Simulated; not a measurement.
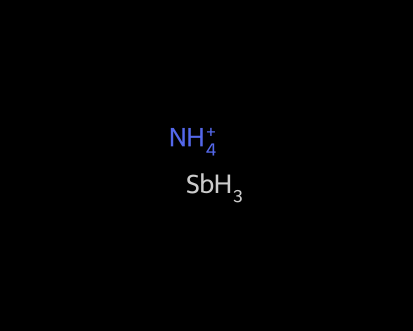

Figure made from data computed with an electronic-structure code.

2D structure. The species has charge +1 and is a spin singlet.

Question: Write the SMILES.

Answer: [NH4+].[SbH3]

Question: What is the molecular formula?

Answer: H7NSb, charge +1.

Question: An optimisation with PBE-D4/def2-SVP gave a structure of which point group?

Answer: C1.

The run behind this (9 atoms in its input) needed 4.6 s of wall time on 4 threads of Arm Neoverse V2. The host was shared, and the program was a development build.
